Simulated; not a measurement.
**PW2: one candidate structure**

Aim: relax PW2 from this start, MgGa2 type (P6_3/mmc, No. 194), and see where it ends.

Method: DFT PBE, scalar-relativistic, plane waves, PAW.

4 further runs of the same task are left out: 4 set aside as unsound or not needed.

### 1 The system as given

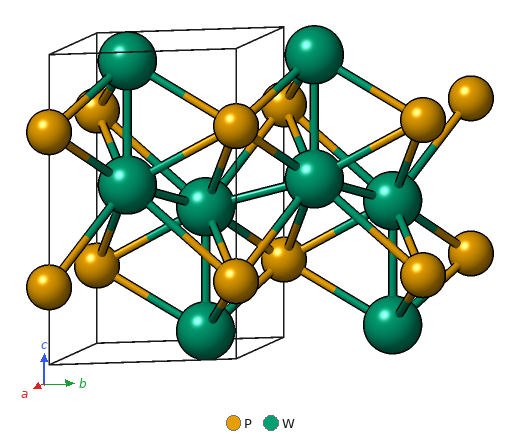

The starting structure, seen slightly off an axis (phosphorus amber, tungsten teal). 1×2×1 cells are drawn. Atoms on the faces are drawn again on the opposite ones.

Coordinates:

```cif
data_structure
_symmetry_space_group_name_H-M 'P 1'
_symmetry_Int_Tables_number 1
_cell_length_a 4.1905
_cell_length_b 4.1905
_cell_length_c 6.7369
_cell_angle_alpha 90.000
_cell_angle_beta 90.000
_cell_angle_gamma 120.000
_cell_volume 102.46
loop_
_atom_site_label
_atom_site_type_symbol
_atom_site_fract_x
_atom_site_fract_y
_atom_site_fract_z
_atom_site_occupancy
P1 P 0.00000 0.00000 0.25000 1
P2 P 0.00000 0.00000 0.75000 1
W1 W 0.33333 0.66667 0.45000 1
W2 W 0.66667 0.33333 0.95000 1
W3 W 0.33333 0.66667 0.05000 1
W4 W 0.66667 0.33333 0.55000 1
```

This is candidate A: MgGa2 type (P6_3/mmc, No. 194).

### 2 Probe: one point at the start (candidate A)

The input, input.yaml:

```yaml
crystal:
  lattice:
    - [4.1905493826, 0.0, 0.0]
    - [-2.0952746913, 3.6291222211, 0.0]
    - [0.0, 0.0, 6.736912483]
  atoms:
    - { symbol: P, position: [0.0, 0.0, 0.25] }
    - { symbol: P, position: [0.0, 0.0, 0.75] }
    - { symbol: W, position: [0.3333333333, 0.6666666667, 0.45] }
    - { symbol: W, position: [0.6666666667, 0.3333333333, 0.95] }
    - { symbol: W, position: [0.3333333333, 0.6666666667, 0.05] }
    - { symbol: W, position: [0.6666666667, 0.3333333333, 0.55] }
basis:
  ecutwfc: 420
kpoints:
  mp_grid: { grid: [6, 6, 4] }
hamiltonian:
  xc: pbe
scf:
  occupations: { method: gaussian, width: 0.1 }
  lower_state_search: "off"
output:
  forces: true
  stress: true
  eigenvalues: true
```

Output, shortened:

```text
[...]
SCF converged after 6 iterations
Free energy (F): -43044.872918 eV
[...]
E sigma→0 (E₀):  -43044.864843 eV
Entropy (-TS):   -0.016150 eV (-2.692 meV/atom)
Fermi energy:    16.509944 eV
[...]
--- Forces (eV/Å), atoms counted from 1 ---
  atom   1  P      0.00000000    -0.00000000     0.00000000
  atom   2  P     -0.00000000     0.00000000    -0.00000000
  atom   3  W      0.00000000     0.00000000    -1.44320265
  atom   4  W     -0.00000000    -0.00000000    -1.44320265
  atom   5  W      0.00000000     0.00000000     1.44320265
  atom   6  W     -0.00000000    -0.00000000     1.44320265
[...]
--- Stress (GPa, compression-positive) ---
        4.794379       0.000000      -0.000000
       -0.000000       4.794379       0.000000
       -0.000000       0.000000      -9.716621
  P = ⅓ Tr σ = -0.0426 GPa (-0.426 kbar)
--- Band table (eV; the first three rows and the last of 21) ---
[...]
```

Wall time 2.4 s (1 thread of an x86-64 CPU, shared host); peak memory 0.4 GiB.

From the probe: pressure 0.0 GPa, largest force 1.44 eV/Å, gap on this mesh none (metal). Stress or forces are large, so a loose relaxation on a coarse mesh comes first.

(Part 1 of 3 ends here.)
